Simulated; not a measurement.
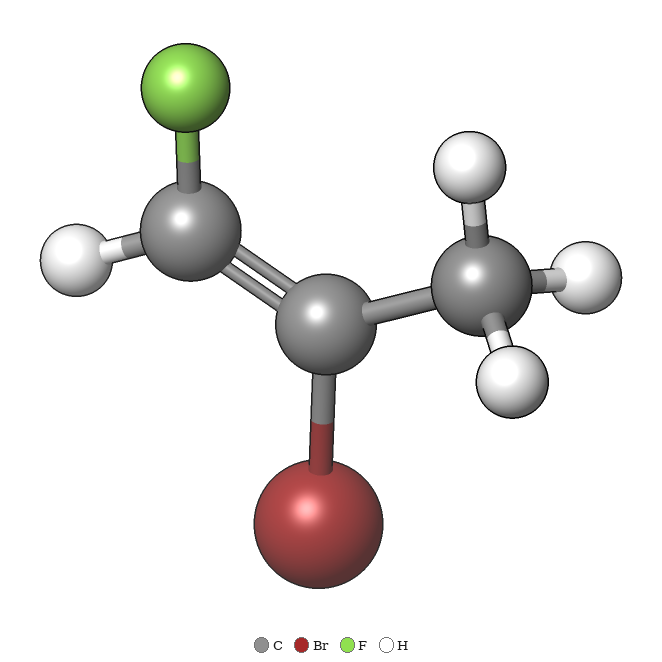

The geometry was computed by an optimisation with PBE-D4/def2-SVP. No frequency run is at hand to confirm it as a minimum.

Draw it as a skeletal formula.

SMILES: C/C(Br)=C\F

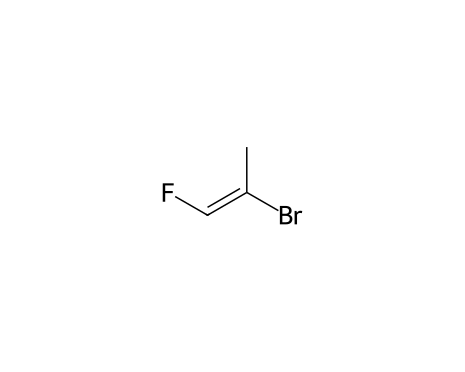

Time and hardware: a run of the calculation behind this (9 atoms in its input) took 9 s of wall time on 4 threads of Arm Neoverse V1. The host was shared with other jobs. The program was a development build.
